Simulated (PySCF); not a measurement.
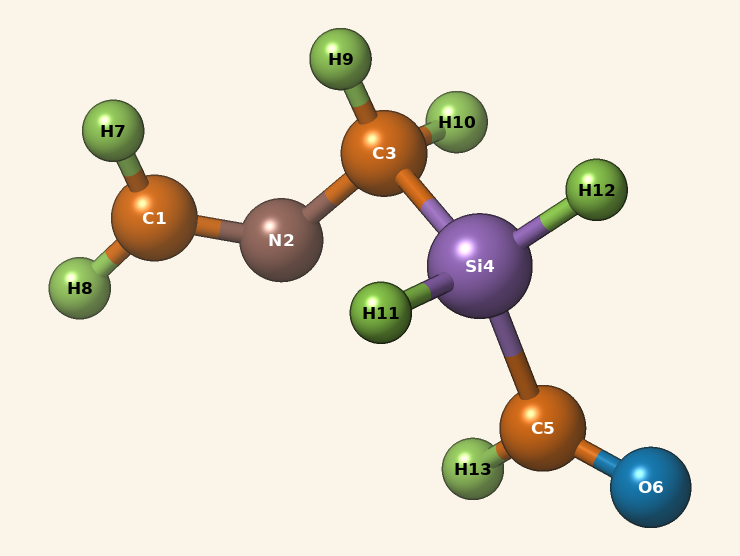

The computed structure is the end point of a GFN2-xTB optimisation. No frequency run is at hand to confirm it as a minimum. Properties computed with B3LYP/pcJ-1 indirect spin-spin coupling, non-relativistic, gas phase (PySCF 2.14.0). Isotopes: 13C, 1H, 15N, 17O, 29Si.

Give the spin–spin coupling constants of these pairs, with the number of bonds between them: C1/N2, N2/C3, C3/Si4, Si4/H11, Si4/H12, N2/H7, N2/H8, N2/Si4, Si4/H13, Si4/H10, Si4/H9, C1/Si4, N2/H12, N2/C5.

| pair | bonds apart | J (Hz) |
| --- | --- | --- |
| C1, N2 | 1 | −8.8 |
| N2, C3 | 1 | 4.6 |
| C3, Si4 | 1 | −47.2 |
| Si4, H11 | 1 | −216.7 |
| Si4, H12 | 1 | −220.5 |
| N2, H7 | 2 | 4.2 |
| N2, H8 | 2 | −10.9 |
| N2, Si4 | 2 | −0.5 |
| Si4, H13 | 2 | −55.3 |
| Si4, H10 | 2 | 8.1 |
| Si4, H9 | 2 | 3.1 |
| C1, Si4 | 3 | −5.4 |
| N2, H12 | 3 | −3.7 |
| N2, C5 | 3 | −2.0 |

The geometry is semi-empirical. Around Si such bond lengths and angles can be off by a tenth of an ångström or more and by several degrees, and values that hang on the shape move with them.

The B3LYP/pcJ-1 indirect spin-spin coupling run behind this (13 atoms in its input) took 82 s of wall time on one thread of Arm Neoverse N1, with a peak memory of 0.94 GiB. The host was shared, so the time is rough.
